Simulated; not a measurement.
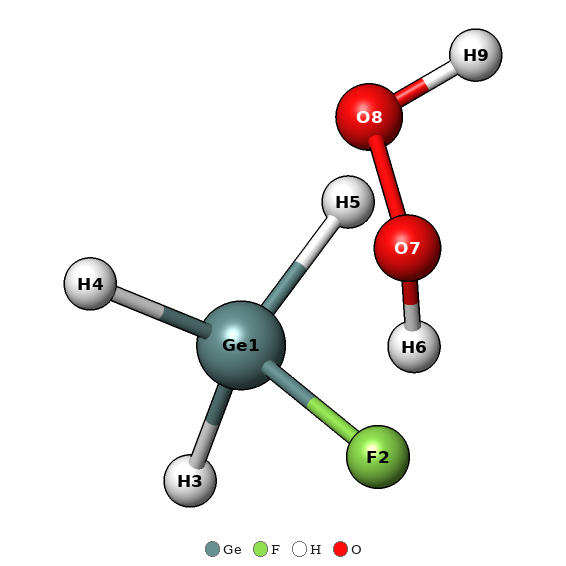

Harmonic vibrations computed with RKS PBE0-D4/def2-TZVP at a stationary point of the same level.

### Minimum or transition state?

A minimum: no imaginary frequency, and the lowest mode lies at 46 cm⁻¹.

### List the wavenumbers.

21 modes: 46, 74, 143, 163, 196, 277, 578, 633, 637, 657, 861, 870, 875, 1006, 1371, 1500, 2177, 2200, 2217, 3688, 3805 cm⁻¹.

Time and hardware: the PBE0-D4/def2-TZVP vibrational analysis behind this (9 atoms in its input) took 71 s of wall time on 4 threads (processor not recorded). The program was a development build.
